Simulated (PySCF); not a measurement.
**C₆H₈O: spin–spin coupling calculation**

The run: spin–spin coupling calculation of C₆H₈O. Method and program: B3LYP/6-31G* H:pcJ-1 indirect spin-spin coupling, non-relativistic, gas phase (PySCF 2.14.0).

The geometry comes from this level: GFN2-xTB.

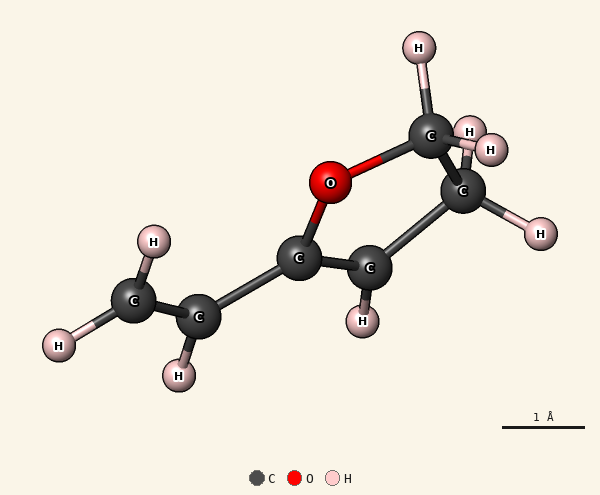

The structure as given in the input (ball-and-stick view, seen at a tilt). Bond lengths as drawn: C–C 1.33 to 1.54 Å, C–H 1.07 to 1.09 Å and C–O 1.37 to 1.43 Å.

The input
```
{"job": {"xc": "B3LYP", "basis": {"default": "6-31G*", "H": "pcJ-1"}, "nuclei": ["H", "F", "P", "Si", "B"], "kind": "j"}, "charge": 0, "multiplicity": 1}
C      2.635510     0.476105    -0.630697
C      1.778673    -0.484727    -0.304119
C      0.384960    -0.247921     0.002308
C     -0.550174    -1.140482     0.348314
C     -1.858291    -0.441470     0.571087
C     -1.468702     1.021923     0.286015
O     -0.085069     1.037839    -0.055455
H      2.317841     1.503230    -0.681254
H      3.667343     0.266580    -0.853354
H      2.083800    -1.520438    -0.247908
H     -0.415893    -2.197717     0.457850
H     -2.632174    -0.801155    -0.111295
H     -2.224531    -0.577717     1.591369
H     -1.608704     1.667431     1.159066
H     -2.029002     1.446508    -0.553020
```

The first line tells a small driver script what to run in PySCF; the rest is the geometry in Å.

Run on 1 CPU thread, shared host.

Run as:
```bash
OMP_NUM_THREADS=1 python <driver script> task.json out
```

The program's output
```
coarse grid: 12568 points
cycle   1  E = -308.6092553435  dE =  1.047e+00  |g| = 6.059e-01  |ddm| = 3.569e+00
cycle   2  E = -308.5446788814  dE =  6.458e-02  |g| = 8.518e-01  |ddm| = 1.225e+00
cycle   3  E = -308.6846378463  dE = -1.400e-01  |g| = 1.623e-01  |ddm| = 7.927e-01
cycle   4  E = -308.6900210745  dE = -5.383e-03  |g| = 5.464e-02  |ddm| = 1.847e-01
cycle   5  E = -308.6906701991  dE = -6.491e-04  |g| = 2.351e-02  |ddm| = 7.011e-02
cycle   6  E = -308.6908228793  dE = -1.527e-04  |g| = 3.879e-03  |ddm| = 2.535e-02
cycle   7  E = -308.6908266346  dE = -3.755e-06  |g| = 5.350e-04  |ddm| = 3.942e-03
final grid: 121432 points
cycle   8  E = -308.6352332815  dE = -3.425e-05  |g| = 6.494e-03  |ddm| = 2.542e-02
cycle   9  E = -308.6352285749  dE =  4.707e-06  |g| = 8.105e-03  |ddm| = 1.222e-02
cycle  10  E = -308.6352436289  dE = -1.505e-05  |g| = 1.594e-03  |ddm| = 7.067e-03
cycle  11  E = -308.6352441761  dE = -5.472e-07  |g| = 3.040e-04  |ddm| = 1.667e-03
cycle  12  E = -308.6352441949  dE = -1.872e-08  |g| = 1.533e-04  |ddm| = 4.072e-04
cycle  13  E = -308.6352442008  dE = -5.994e-09  |g| = 2.862e-05  |ddm| = 1.541e-04
cycle  14  E = -308.6352442010  dE = -1.712e-10  |g| = 1.052e-05  |ddm| = 3.206e-05
```

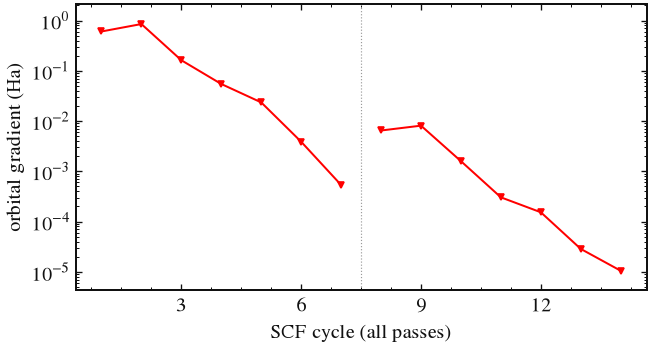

Convergence of the self-consistent field: orbital gradient against the SCF cycle. The dotted line marks the change from a coarse to the final integration grid. The first 7 cycles use a coarse grid, the final grid takes over at cycle 8, and the field converges after 14 cycles in all.

```
converged SCF energy = -308.6352442010

Indirect spin-spin couplings (Hz)
  i      j    bonds     total        FC       PSO       DSO        SD
  7 H    8 H    2      0.211     0.935     2.822    -3.546         -
  7 H    9 H    3     16.888    18.459     1.686    -3.257         -
  7 H   10 H    5      0.650     1.102     0.876    -1.328         -
  7 H   11 H    6     -2.216    -1.910     0.616    -0.921         -
  7 H   12 H    6     -2.189    -1.885     0.613    -0.917         -
  8 H    9 H    3     11.960    12.460     0.228    -0.728         -
  8 H   10 H    5      0.827     1.127     0.648    -0.948         -
  8 H   11 H    6     -2.255    -1.918     0.652    -0.989         -
  8 H   12 H    6     -2.226    -1.889     0.652    -0.989         -
  8 H   13 H    6     -0.251     0.096     0.688    -1.035         -
  8 H   14 H    6     -0.254     0.094     0.690    -1.038         -
  9 H   11 H    5      0.535     0.831     0.653    -0.949         -
  9 H   12 H    5      0.533     0.831     0.657    -0.955         -
  9 H   13 H    5     -0.336     0.120     0.933    -1.388         -
  9 H   14 H    5     -0.320     0.135     0.933    -1.388         -
 10 H   11 H    3      3.934     4.164     0.686    -0.916         -
 10 H   12 H    3      3.943     4.170     0.681    -0.909         -
 10 H   13 H    4     -1.051    -0.403     1.269    -1.918         -
 10 H   14 H    4     -1.040    -0.390     1.275    -1.925         -
 11 H   12 H    2    -18.115   -17.823     1.963    -2.255         -
 11 H   13 H    3      7.889     8.572     1.401    -2.084         -
 11 H   14 H    3     14.545    14.353    -0.229     0.421         -
 12 H   13 H    3     14.544    14.351    -0.231     0.424         -
 12 H   14 H    3      7.652     8.330     1.392    -2.070         -
 13 H   14 H    2     -9.997    -9.607     1.773    -2.163         -
```

Summary

| quantity | value |
| --- | --- |
| outcome | converged |
| total energy | −308.635244 hartree |
| HOMO | −5.43 eV |
| LUMO | −0.44 eV |
| dipole moment | 1.18 D |
| wall time | 21 s |
| peak memory | 0.87 GiB |

Hardware: one thread of Arm Neoverse V1. The machine was shared with other jobs.
